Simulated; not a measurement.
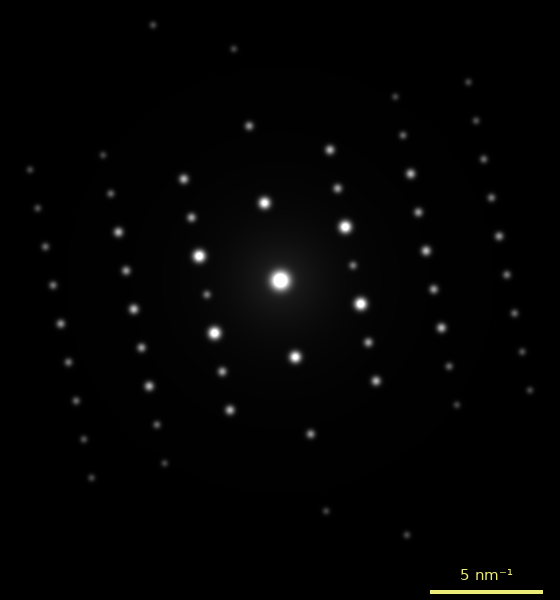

The pattern is a kinematic simulation for 200 kV electrons (no multiple scattering; isotropic B = 0.8 Å²).

Phase: Zr2B, space group P4_2/mnm (No. 136), a = 5.671 Å, c = 3.518 Å. Structure: coordinates from a relaxation with DFT PBE, scalar-relativistic, plane waves, PAW; the starting structure was generated, so it need not be a known form of this composition.

```
Zr B
1.0
     5.67072    0.00000    0.00000
     0.00000    5.67072    0.00000
     0.00000    0.00000    3.51754
Zr B
4 2
Direct
  0.29650 0.29650 0.00000
  0.20350 0.79650 0.50000
  0.70350 0.70350 0.00000
  0.79650 0.20350 0.50000
  0.00000 0.00000 0.00000
  0.50000 0.50000 0.50000
```

> Which low-index zone axis gives this pattern?

The spots form a rectangular net whose two shortest vectors correspond to d = 5.67 Å and 2.99 Å, 90.0° apart. They index as 0 1 0 (itself extinct) and 1 0 -1, so the zone axis is ±[101] (or an equivalent direction of <101>).

> Which reflections of this zone are missing, and why?

A screw axis and a glide plane both extinguish reflections such as 0 1 0, 0 3 0, 0 5 0; reflections such as 1 -4 -1, 1 4 -1, 1 -5 -1 are allowed by the space group alone, but for these atoms absent or too weak to see. In a thicker crystal double diffraction can put intensity into those places emptied by glide planes or screw axes that lie on the net of the visible spots, but never into those emptied by centring.

> List the strongest reflections.

Strongest reflections with d > 0.86 Å, one of each family (|F|² from tabulated Gaussian fits of the electron scattering factors, times a small damping for the curvature of the Ewald sphere):

```tsv
hkl	d (Å)	I (strongest = 100)
1 1 -1	2.644	100
0 2 0	2.835	66
2 0 -2	1.495	17
2 2 -2	1.322	15
1 3 -1	1.598	15
1 2 -1	2.057	10
```

Run time: the PBE cell relaxation behind this (6 atoms in its input) needed 3.2 min on one thread (processor not recorded). Command: `dft run input.yaml --threads 1 --pin off --max-ram 2560MiB --backend cpu --events-out ev --progress --plain --runs-dir out`. The program was a development build.
